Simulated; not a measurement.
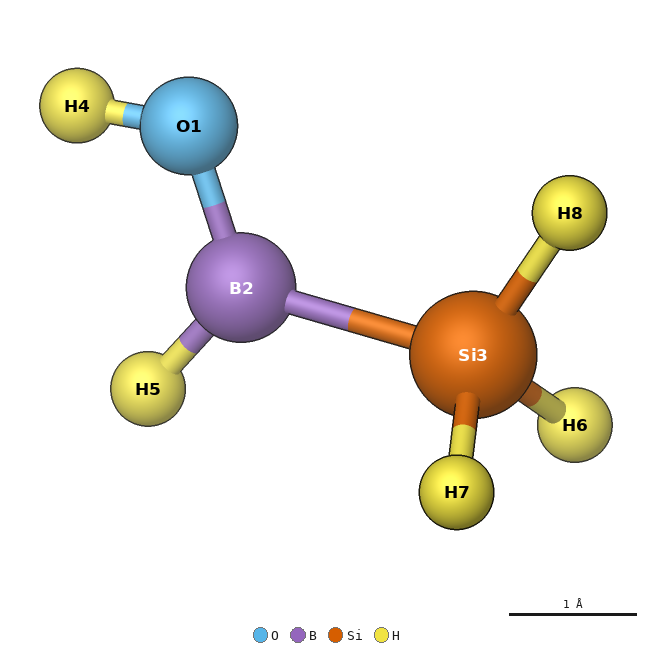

Simulated data, not a measurement (program: the program).

Orthographic view with a scale bar. The species has charge +1 and is a spin doublet. Geometry: the geometry of the neutral molecule.

Reconstruct the coordinates (Å) as seen: x to the right, y up, z towards the viewer, origin at the mean of the atomic positions.

```xyz
8
BH5OSi
O   -1.21   1.37  -0.18
B   -0.79   0.09  -0.32
Si   1.05  -0.44   0.35
H   -2.09   1.53  -0.53
H   -1.53  -0.71  -0.85
H    1.85  -1.00  -0.78
H    0.91  -1.53   1.36
H    1.81   0.68   0.96
```

The PBE-D4/def2-TZVPP run behind this (8 atoms in its input) took 3.8 s on 2 threads of Arm Neoverse V1. The host was shared, and the program was a development build.
